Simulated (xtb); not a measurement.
Single-point calculation of C₂H₄FSn

System: C₂H₄FSn, multiplicity 2.
Method: GFN1-xTB (xtb 6.7.1).

The geometry comes from this level: GFN2-xTB.

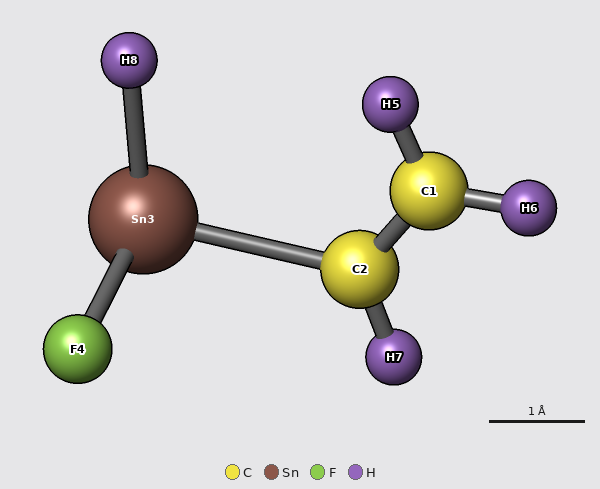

Figure 1. The input geometry (ball-and-stick view, seen at a tilt; atoms are numbered from 1 in the order of the input). Sticks mark near contacts. Bond lengths as drawn: C–C 1.31 Å, C–H 1.08 to 1.09 Å, C–Sn 2.35 Å, F–Sn 2.06 Å and H–Sn 1.97 Å.

### The input (geom.xyz)
```
8

C     -0.872950     0.840080     0.570830
C     -0.683550     0.239340    -0.576900
Sn     0.797030    -1.580620    -0.568010
F      2.410890    -0.597140    -1.389080
H     -0.426100     0.476570     1.486660
H     -1.477050     1.736230     0.672110
H     -1.101420     0.565590    -1.518330
H      1.353150    -1.680070     1.322720
```

### File xcontrol
```
$scc
   broydamp=0.2
$end
```

Run as:
```bash
xtb -I xcontrol -c 0 -u 1 --gfn 1 -- geom.xyz > xtb.out 2> xtb.err
```

### Output
```
* xtb version 6.7.1
   ID    Z sym.   atoms
    1    6 C      1, 2
    2   50 Sn     3
    3    9 F      4
    4    1 H      5-8

           -------------------------------------------------
          |                Calculation Setup                |
           -------------------------------------------------

          program call               : xtb -I xcontrol -c 0 -u 1 --gfn 1 -- geom.xyz
          coordinate file            : geom.xyz
          omp threads                :                     1

           -------------------------------------------------
          |                 G F N 1 - x T B                 |
           -------------------------------------------------

      * Hamiltonian:
        H0-scaling (s, p, d)           1.850000    2.250000    2.000000
        zeta-weighting                 0.000000
      * Dispersion:
        s8                             2.400000
        a1                             0.630000
        a2                             5.000000
        s9                             0.000000
      * Repulsion:
        kExp                           1.500000
        rExp                           1.000000
      * Coulomb:
        alpha                          2.000000
        third order                    atomic
        anisotropic                    false
      * Halogen bond correction:
        rad-scale                      1.300000
        damping                        0.440000

          ...................................................
          :                      SETUP                      :
          :.................................................:
          :  # basis functions                  30          :
          :  # atomic orbitals                  29          :
          :  # shells                           17          :
          :  # electrons                        23          :
          :  # halogen bonds                     0          :
          :  max. iterations                   250          :
          :  Hamiltonian                  GFN1-xTB          :
          :  restarted?                      false          :
          :  GBSA solvation                  false          :
          :  PC potential                    false          :
          :  electronic temp.          300.0000000     K    :
          :  accuracy                    1.0000000          :
          :  -> integral cutoff          0.2500000E+02      :
          :  -> integral neglect         0.1000000E-07      :
          :  -> SCF convergence          0.1000000E-05 Eh   :
          :  -> wf. convergence          0.2000000E-04 e    :
          :  Broyden damping             0.2000000          :
          :  net charge                          0          :
          :  unpaired electrons                  1          :
          ...................................................

 iter      E             dE          RMSdq      gap      omega  full diag
   1    -13.9895853 -0.139896E+02  0.677E+00    3.73       0.0  T
   2    -14.0349759 -0.453906E-01  0.550E+00    3.82       1.0  T
   3    -14.0064035  0.285724E-01  0.265E+00    2.73       1.0  T
   4    -13.9816395  0.247640E-01  0.245E+00    3.67       1.0  T
   5    -14.0405002 -0.588607E-01  0.866E-01    3.62       1.0  T
   6    -14.0443283 -0.382816E-02  0.591E-01    3.41       1.0  T
   7    -14.0473944 -0.306602E-02  0.175E-01    3.56       1.0  T
   8    -14.0477579 -0.363569E-03  0.471E-02    3.52       1.0  T
   9    -14.0477800 -0.221162E-04  0.824E-03    3.51       4.3  T
  10    -14.0477777  0.231381E-05  0.155E-02    3.52       2.3  T
  11    -14.0477800 -0.228822E-05  0.666E-03    3.52       5.3  T
  12    -14.0477805 -0.520141E-06  0.735E-04    3.52      48.1  T
  13    -14.0477805 -0.343278E-08  0.364E-04    3.52      97.1  T
  14    -14.0477805 -0.117504E-08  0.173E-04    3.52     204.8  T
  15    -14.0477805 -0.353007E-09  0.800E-06    3.52    4416.8  T

   *** convergence criteria satisfied after 15 iterations ***

         #    Occupation            Energy/Eh            Energy/eV
      -------------------------------------------------------------
         1        2.0000           -0.9443070             -25.6959
       ...           ...                  ...                  ...
         6        2.0000           -0.5249334             -14.2842
         7        2.0000           -0.4789721             -13.0335
         8        2.0000           -0.4746377             -12.9155
         9        2.0000           -0.4735581             -12.8862
        10        2.0000           -0.4670936             -12.7103
        11        2.0000           -0.4453269             -12.1180
        12        1.0000           -0.3993579             -10.8671 (HOMO)
        13                         -0.2701038              -7.3499 (LUMO)
        14                         -0.2133576              -5.8058
        15                         -0.1989629              -5.4141
        16                         -0.1573917              -4.2828
        17                         -0.1235137              -3.3610
       ...                                ...                  ...
        29                          0.6036756              16.4268
      -------------------------------------------------------------
                  HL-Gap            0.1292541 Eh            3.5172 eV
             Fermi-level           -0.3785366 Eh          -10.3005 eV

 SCC (total)                   0 d,  0 h,  0 min,  0.014 sec
 SCC setup                      ...        0 min,  0.000 sec (  0.727%)
 Dispersion                     ...        0 min,  0.000 sec (  0.322%)
 classical contributions        ...        0 min,  0.000 sec (  0.143%)
 integral evaluation            ...        0 min,  0.002 sec ( 14.030%)
 iterations                     ...        0 min,  0.005 sec ( 34.402%)
 molecular gradient             ...        0 min,  0.007 sec ( 48.159%)
 printout                       ...        0 min,  0.000 sec (  2.016%)

         :::::::::::::::::::::::::::::::::::::::::::::::::::::
         ::                     SUMMARY                     ::
         :::::::::::::::::::::::::::::::::::::::::::::::::::::
         :: total energy             -13.941234225933 Eh    ::
         :: gradient norm              0.042260659628 Eh/a0 ::
         :: HOMO-LUMO gap              3.517183923079 eV    ::
         ::.................................................::
         :: SCC energy               -14.047780538552 Eh    ::
         :: -> electrostatic           0.037458189684 Eh    ::
         :: repulsion energy           0.108854793024 Eh    ::
         :: dispersion energy         -0.002308480405 Eh    ::
         :: halogen bond corr.         0.000000000000 Eh    ::
         :: add. restraining           0.000000000000 Eh    ::
         :: total charge              -0.000000000000 e     ::
         :::::::::::::::::::::::::::::::::::::::::::::::::::::

           -------------------------------------------------
          |                Property Printout                |
           -------------------------------------------------

    * Orbital Energies and Occupations

         #    Occupation            Energy/Eh            Energy/eV
      -------------------------------------------------------------
         1        2.0000           -0.9443070             -25.6959
         2        2.0000           -0.7448043             -20.2672
         3        2.0000           -0.6574610             -17.8904
         4        2.0000           -0.6038136             -16.4306
         5        2.0000           -0.5619934             -15.2926
         6        2.0000           -0.5249334             -14.2842
         7        2.0000           -0.4789721             -13.0335
         8        2.0000           -0.4746377             -12.9155
         9        2.0000           -0.4735581             -12.8862
        10        2.0000           -0.4670936             -12.7103
        11        2.0000           -0.4453269             -12.1180
        12        1.0000           -0.3993579             -10.8671 (HOMO)
        13                         -0.2701038              -7.3499 (LUMO)
        14                         -0.2133576              -5.8058
        15                         -0.1989629              -5.4141
        16                         -0.1573917              -4.2828
        17                         -0.1235137              -3.3610
        18                         -0.1064303              -2.8961
        19                         -0.0715992              -1.9483
        20                         -0.0579106              -1.5758
        21                         -0.0533718              -1.4523
        22                         -0.0305577              -0.8315
        23                         -0.0259650              -0.7065
       ...                                ...                  ...
        29                          0.6036756              16.4268
      -------------------------------------------------------------
                  HL-Gap            0.1292541 Eh            3.5172 eV
             Fermi-level           -0.3785366 Eh          -10.3005 eV

  Mulliken/CM5 charges         n(s)   n(p)   n(d)
     1C    -0.04444 -0.14579   1.056  2.989  0.000
     2C    -0.06414 -0.12422   1.145  2.919  0.000
     3Sn    0.42220  0.41904   1.978  1.367  0.232
     4F    -0.38444 -0.40533   1.851  5.533  0.000
     5H     0.04129  0.09534   0.959  0.000  0.000
     6H     0.05662  0.10891   0.943  0.000  0.000
     7H     0.04549  0.10003   0.955  0.000  0.000
     8H    -0.07259 -0.04799   1.073  0.000  0.000

Wiberg/Mayer (AO) data.
largest (>0.10) Wiberg bond orders for each atom

 ---------------------------------------------------------------------------
     #   Z sym  total        # sym  WBO       # sym  WBO       # sym  WBO
 ---------------------------------------------------------------------------
     1   6 C    3.996 --     2 C    2.050     5 H    0.964     6 H    0.934
     2   6 C    3.857 --     1 C    2.050     7 H    0.976     3 Sn   0.604
                             8 H    0.142
     3  50 Sn   2.346 --     4 F    0.935     8 H    0.751     2 C    0.604
     4   9 F    1.057 --     3 Sn   0.935
     5   1 H    1.009 --     1 C    0.964
     6   1 H    1.003 --     1 C    0.934
     7   1 H    1.004 --     2 C    0.976
     8   1 H    0.969 --     3 Sn   0.751     2 C    0.142
 ---------------------------------------------------------------------------

Topologies differ in total number of bonds
Writing topology from bond orders to xtbtopo.mol

 dipole moment from electron density (au)
     X       Y       Z
  -1.9682  -0.6556   0.3485  total (Debye):    5.347

           -------------------------------------------------
          | TOTAL ENERGY              -13.941234225933 Eh   |
          | GRADIENT NORM               0.042260659628 Eh/α |
          | HOMO-LUMO GAP               3.517183923079 eV   |
           -------------------------------------------------

------------------------------------------------------------------------
------------------------------------------------------------------------
 total:
 *  cpu-time:     0 d,  0 h,  0 min,  0.023 sec
 * ratio c/w:     0.890 speedup
 SCF:
 *  cpu-time:     0 d,  0 h,  0 min,  0.014 sec
 * ratio c/w:     0.960 speedup
```

### Summary

- outcome: converged
- electrons treated: 23
- total energy: −13.941234 hartree
- dispersion energy: −0.002308 hartree
- basis functions: 30
- dipole moment: 5.35 D
- hardware: 1 thread of Intel Xeon @ 2.50GHz (Skylake/Cascade Lake), 189 GiB of memory available, shared host
- peak memory: 0.071 GiB

### Remarks

Settings noted for this run: method = gfn1-xtb; task = energy; x = {"broyden_damping": 0.2}. Also noted for this run: no spin polarisation: high-spin states lie too high.
